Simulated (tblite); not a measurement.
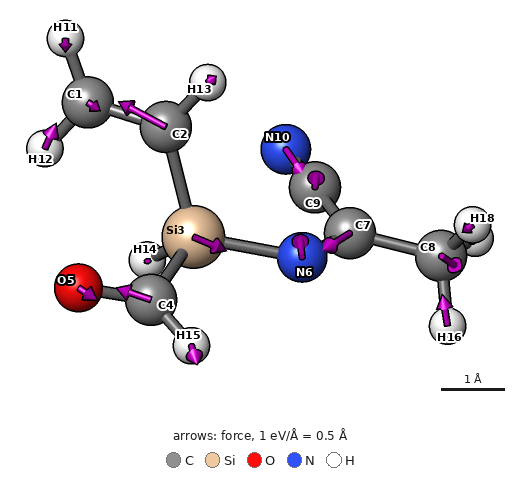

Starting geometry of C6H8N2OSi with the computed forces as purple arrows. A ball-and-stick model, seen from a free direction.

All numbers below come from tblite 0.8.0, GFN2-xTB geometry optimisation, gas phase. 

Is this structure relaxed? If not, where do the atoms go?

It isn't relaxed: the largest force vector, on a C atom, is 1.83 eV/Å. The final displacements have little in common with the starting forces (cosine between the two patterns 0.15). Over 203 geometry steps the energy falls by 49.0 kJ/mol. The largest move after the best rigid fit is that of an N atom, 2.02 Å. By element the largest moves are N 2.02 Å, O 1.19 Å, C 1.17 Å, H 0.89 Å, Si 0.35 Å. Near-neighbour distances that change, for instance: C–Si 1.874 → 1.927 Å, N–Si 1.758 → 1.711 Å, C–Si 1.842 → 1.885 Å, C–H 1.124 → 1.090 Å. Among the angles between lasting bonds that change: Si–N–C 122.7° → 137.8°, C–Si–N 114.3° → 103.3°, C–C–Si 116.0° → 124.2°. Among other motions, groups turn about C–C by about 65°, N–Si by about 50°, C–Si by about 45°.

The GFN2-xTB geometry optimisation behind this (18 atoms in its input) took 1.6 s on one thread of Intel Xeon 6975P-C, with a peak memory of 0.18 GiB. The host was shared with other jobs.
